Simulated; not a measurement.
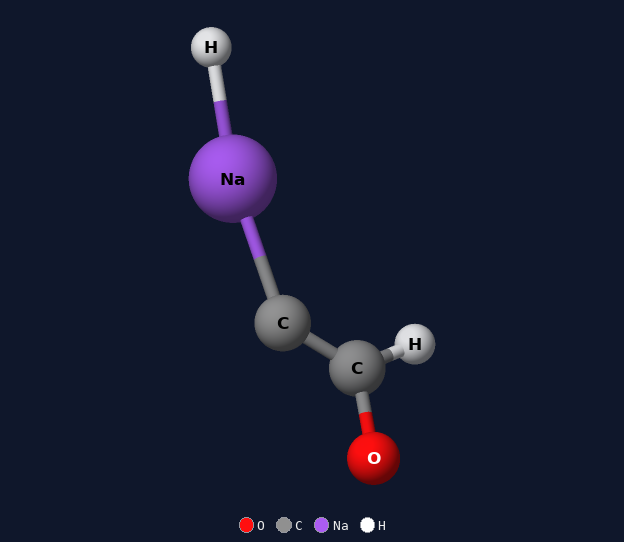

The picture shows the input geometry.

Input:

```yaml
crystal:
  periodic: [false, false, false]
  atoms:
    - {symbol: O, position_ang: [-0.123886, 1.306625, -0.899155]}
    - {symbol: C, position_ang: [-0.100478, 0.157446, -0.061141]}
    - {symbol: C, position_ang: [0.918897, -0.675898, -0.011023]}
    - {symbol: Na, position_ang: [1.315467, -2.609963, 1.201517]}
    - {symbol: H, position_ang: [1.685892, -3.982933, 2.564836]}
    - {symbol: H, position_ang: [-1.037512, 0.085626, 0.513073]}
basis:
  gaussian: {orbitals: def2-SVPD}
total_charge: -1
hamiltonian: {xc: pbe, dispersion: d4}
relax: {f_tol: 0.03, max_steps: 250}
```

Command:

```sh
dft run in.yaml --threads 2 --pin off --events-out ev --progress --plain --max-ram 4352MiB
```

Result (its end):

```
mean field -8554.08814738 eV, -314.3569412469 hartree, gradient 2.4e-5 eV, S^2 0.000000; 3 other end points of the search recorded, 0 dependent functions left out
the calculation of the forces begins
reference -8554.08821730 eV, -314.3569438166 hartree; 17, 17 occupied and 80, 80 virtual orbitals, 846 factors
Total energy: -8554.18911472 eV, -314.3606517285 hartree
Atom 0 at     0.570508     0.614038    -0.905704 Å, force    -0.002427    -0.002772     0.004000 eV/Å
Atom 1 at    -0.384995     0.329626    -0.034001 Å, force     0.025618    -0.014905    -0.003765 eV/Å
Atom 2 at     0.112557    -0.752717     0.586908 Å, force     0.002243    -0.000009    -0.001177 eV/Å
Atom 3 at     1.391239    -2.606041     1.382353 Å, force    -0.003974     0.003671    -0.000692 eV/Å
Atom 4 at     2.299659    -4.216364     2.204955 Å, force     0.001426    -0.000519    -0.000510 eV/Å
Atom 5 at    -1.330587     0.912361     0.073596 Å, force    -0.022886     0.014536     0.002144 eV/Å
Dipole moment:    -0.842690     1.059271    -0.379842 e Å
```

The run behind this (6 atoms in its input) took 24 s on 2 threads of Arm Neoverse V2. The host was shared, and the program was a development build.
